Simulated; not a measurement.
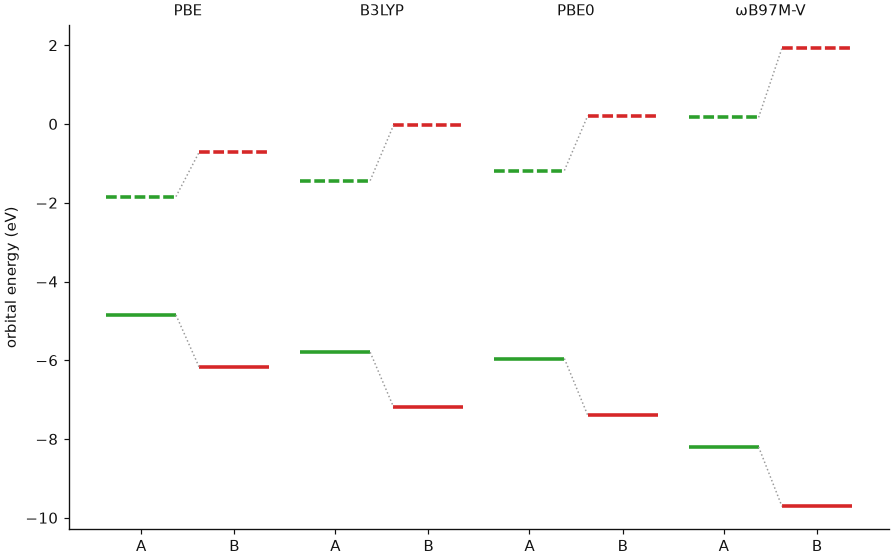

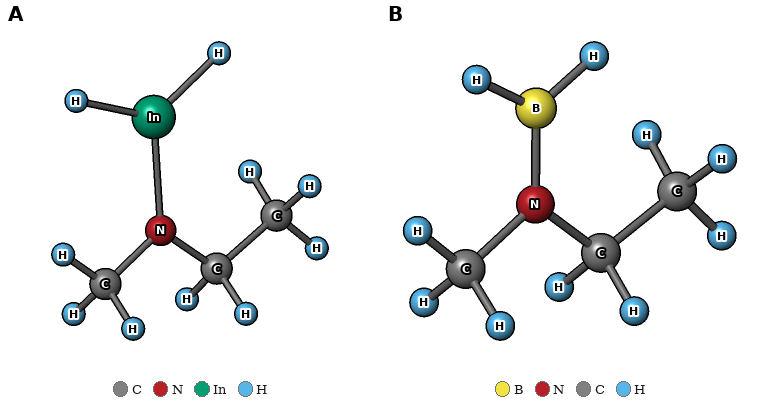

One change: A, C₃H₁₀InN (SMILES CC[N](C)[InH2]), becomes B, C₃H₁₀BN (SMILES BN(C)CC). InH₂ on N is replaced by BH₂. HOMO (solid) and LUMO (dashed) computed in def2-TZVPP at PBE0-D4/def2-TZVP geometries, both minima by their frequencies, gas phase. Empty levels above zero depend strongly on the basis.

What does the change do to HOMO and LUMO?

Answer. PBE: the HOMO falls by 1.33 eV, the LUMO rises by 1.13 eV, and the separation goes from 3.01 to 5.47 eV. B3LYP: the HOMO falls by 1.39 eV, the LUMO rises by 1.40 eV, and the separation goes from 4.36 to 7.15 eV. PBE0: the HOMO falls by 1.44 eV, the LUMO rises by 1.39 eV, and the separation goes from 4.78 to 7.60 eV. ωB97M-V: the HOMO falls by 1.51 eV, the LUMO rises by 1.75 eV, and the separation goes from 8.37 to 11.63 eV.

Do the functionals agree on the effect?

Answer. They agree on the direction for both levels; the HOMO shift lies between −1.51 and −1.33 eV and the LUMO shift between 1.13 and 1.75 eV, while the separations themselves differ by up to 6.2 eV between functionals.

Known limits of this run: core potentials past krypton; spin-orbit coupling is left out, and with In it can shift these values; one conformer of each flexible molecule.
